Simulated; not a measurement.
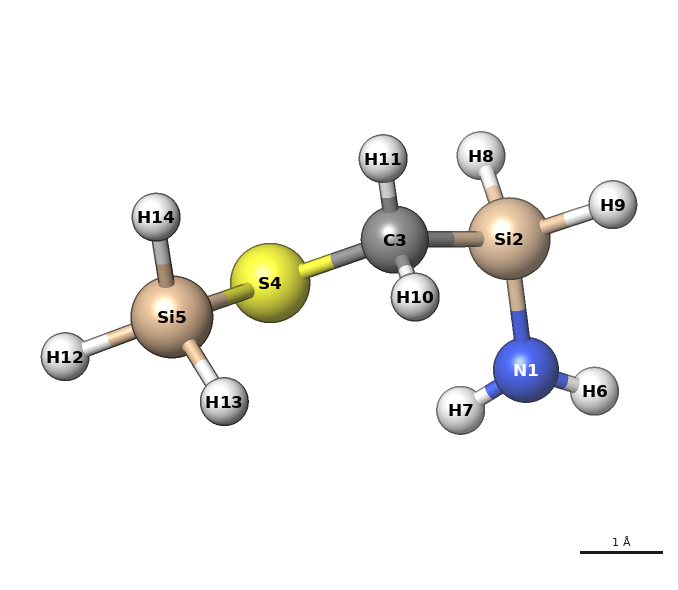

Orthographic view with a scale bar. The geometry was computed by an optimisation with PBE0-D4/def2-TZVP. No frequency run is at hand to confirm it as a minimum.

Reconstruct the coordinates (Å) as seen: x to the right, y up, z towards the viewer, origin at the mean of the atomic positions.

```xyz
14
CH9NSSi2
N    1.84  -1.00  -1.43
Si   1.63   0.61  -0.86
C    0.23   0.60   0.39
S   -1.30   0.07  -0.45
Si  -2.50  -0.35   1.25
H    2.68  -1.26  -1.91
H    1.04  -1.49  -1.79
H    1.29   1.63  -1.90
H    2.90   1.03  -0.21
H    0.48  -0.10   1.19
H    0.09   1.59   0.82
H   -3.81  -0.83   0.74
H   -1.86  -1.38   2.10
H   -2.70   0.88   2.07
```

Time and hardware: the PBE0-D4/def2-TZVP relaxation behind this needed 23 s (wall time) on one NVIDIA H100 GPU, with 2 threads of AMD EPYC 7R13. Shared host and GPU; development build.
